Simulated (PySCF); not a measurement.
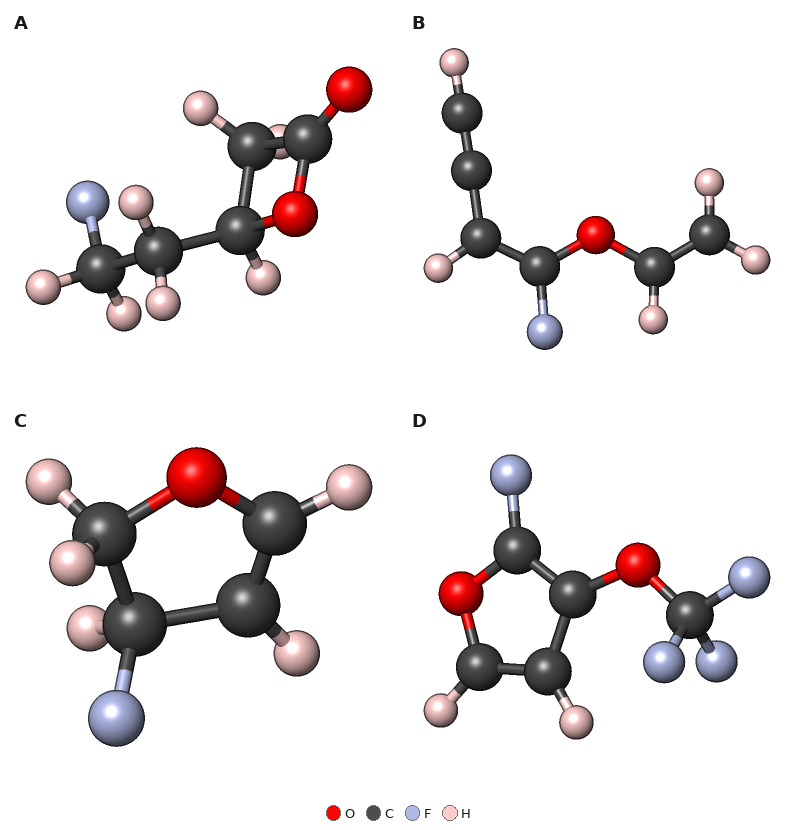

Simulated data, not a measurement (program: PySCF).

```xyz
13
charge 0, multiplicity 1
F    -1.1312    2.5987    0.7145
C    -1.1373    1.3271    0.3605
O    -2.3208    0.7515    0.1546
C    -2.0762   -0.5268   -0.1874
C    -0.7400   -0.7808   -0.2010
C    -0.1158    0.4436    0.1610
O     1.2293    0.7608    0.3080
C     2.1093   -0.1679   -0.0301
F     3.3307    0.3187    0.1182
F     2.0338   -1.2826    0.7165
F     1.9974   -0.5831   -1.3024
H    -2.9220   -1.1499   -0.3943
H    -0.2616   -1.7088   -0.4359
```

Question: Which picture belongs to the input above?

Answer: D. The file holds C5H2F4O2, `Fc1occc1OC(F)(F)F`.

Run times: 4 timed runs behind this (inputs of 11 to 15 atoms) took 9.7 to 31 s of wall time each, on one thread of Intel Xeon 6975P-C or Intel Xeon Platinum 8488C. The hosts were shared with other jobs, which can slow a run.
